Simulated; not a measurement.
## Single-point calculation, with input and output: C₃H₁₀AlO

- system: C₃H₁₀AlO, multiplicity 2
- method: MP2/def2-SVP, UHF

The geometry was optimised with wB97X-V/def2-SVP.

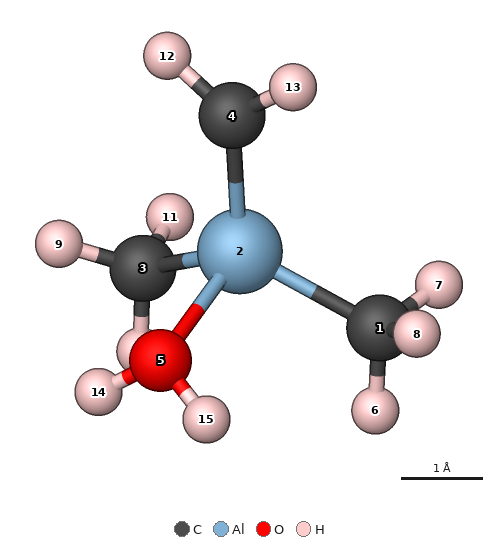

Fig. 1: The structure as given in the input (ball-and-stick view, seen at a tilt; atoms are numbered from 1 in the order of the input). Sticks mark near contacts. Bond lengths as drawn: Al–C 1.96 to 1.98 Å, Al–O 2.07 Å, C–H 1.10 to 1.11 Å and H–O 0.97 Å.

### The input
```yaml
crystal:
  periodic: [false, false, false]
  atoms:
    - {symbol: C, position_ang: [-0.699823, 0.829874, -1.737800]}
    - {symbol: Al, position_ang: [0.066683, -0.114543, -0.169941]}
    - {symbol: C, position_ang: [1.715995, 0.605355, 0.666405]}
    - {symbol: C, position_ang: [-0.224189, -2.044529, -0.057455]}
    - {symbol: O, position_ang: [-1.243367, 0.685760, 1.221444]}
    - {symbol: H, position_ang: [-0.661943, 1.932991, -1.654859]}
    - {symbol: H, position_ang: [-0.137400, 0.576340, -2.655786]}
    - {symbol: H, position_ang: [-1.750663, 0.550154, -1.945051]}
    - {symbol: H, position_ang: [1.895896, 0.212519, 1.685634]}
    - {symbol: H, position_ang: [1.736858, 1.710224, 0.729892]}
    - {symbol: H, position_ang: [2.606400, 0.319727, 0.075707]}
    - {symbol: H, position_ang: [0.330595, -2.725072, 0.609188]}
    - {symbol: H, position_ang: [-0.949719, -2.606916, -0.667907]}
    - {symbol: H, position_ang: [-0.784067, 1.183195, 1.914407]}
    - {symbol: H, position_ang: [-1.884655, 1.290132, 0.818912]}
basis:
  gaussian:
    orbitals: def2-SVP
correlation:
  method: mp2
  frozen_orbitals: {Al: 5, C: 1, H: 0, O: 1}
magnetization:
  spin_polarized: true
  initial_magnetization: 1
```

Command:
```bash
dft run job.yaml --threads 8 --pin off --max-ram 17400MiB --events-out events.jsonl --progress --plain --runs-dir runs
```

### Log
```
Functional definition: HF
  name "HF"
  exchange = exact_x
  correlation = 0
1252 factors; integrals over basis functions are off by at most 1.3e-3 eV
mean field evaluation 1: about -11859.2855 eV, gradient 2.9e1 eV
mean field evaluation 2: about -11859.2898 eV, gradient 2.9e1 eV
mean field evaluation 4: about -11863.5178 eV, gradient 2.6e0 eV
mean field evaluation 8: about -11863.5685 eV, gradient 1.6e-3 eV
mean field -11863.56848336 eV, -435.9781003478 hartree, gradient 2.4e-6 eV, S^2 0.758979; 0 other end points of the search recorded, 0 dependent functions left out
9 core orbitals not correlated: weight in the atoms' cores, before any rotation towards them, 1.000 or more for the frozen orbitals, at most 0.000 for the correlated occupied ones
reference -11863.56848336 eV, -435.9781003478 hartree; 16, 15 occupied and 99, 100 virtual orbitals, 1252 factors
second order -18.47127980 eV of doubles, -0.00000000 eV of singles
Total energy: -11882.03976315 eV, -436.6569073600 hartree
```

### Key numbers

| quantity | value |
| --- | --- |
| outcome | converged |
| total energy | −436.656907 hartree |
| SCF energy | −435.978100 hartree |
| MP2 energy | −436.656907 hartree |
| correlation energy | −0.678807 hartree |
| basis functions | 124 |
| ⟨S²⟩ | 0.759 |
| SCF solution under orbital rotations | stable |
| hardware | 8 threads of Arm Neoverse V2, 24 GiB of memory available, shared host |
| wall time | 0.64 s (CPU time 4.2 s) |
| peak memory | 0.31 GiB |
